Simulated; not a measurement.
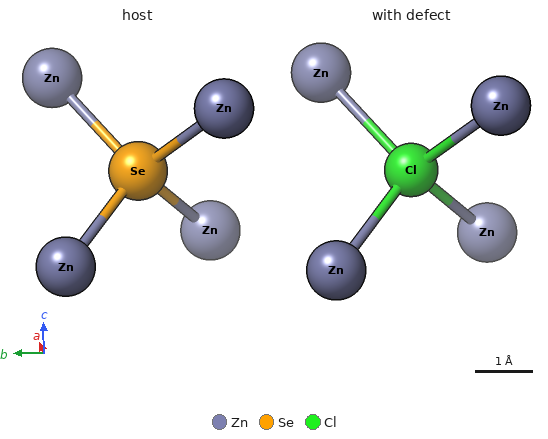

Left: perfect ZnSe. Right: the same region with one point defect, after relaxing the atoms in a supercell of 64 sites. A ball-and-stick model of the atoms within 3.8 Å of one point, seen from a free direction.

The calculation used an electronic-structure code, DFT, PBEsol, PAW, plane waves. Settings: plane-wave cutoff 420 eV; k-point mesh 1 × 1 × 1; mesh shifted by (0.25, 0.25, 0.25); no spin polarisation. Fermi-Dirac smearing of 0.01 eV. A uniform background neutralises the charged cell. The axes drawn are those of the host's conventional cell.

Q: Which defect is it?

A: A selenium atom is replaced by chlorine.

The charge state of the cell is −1.

Q: What does the relaxation do around it?

A: In the host the Se atom has 4 Zn at 2.44 Å; the Cl atom ends with 4 Zn at 2.54 to 2.56 Å. Of the host's atoms, a zinc atom moves furthest from its site, by 0.14 Å.

Limits of the set-up: the cell is charged, on a uniform background, and energies carry no finite-size correction.

The PBEsol relaxation behind this (64 atoms in its input) took 6.8 s (wall time) on one NVIDIA GB300 GPU, with 8 threads of Arm Neoverse V2. The machine was shared with other jobs. The program was a development build.
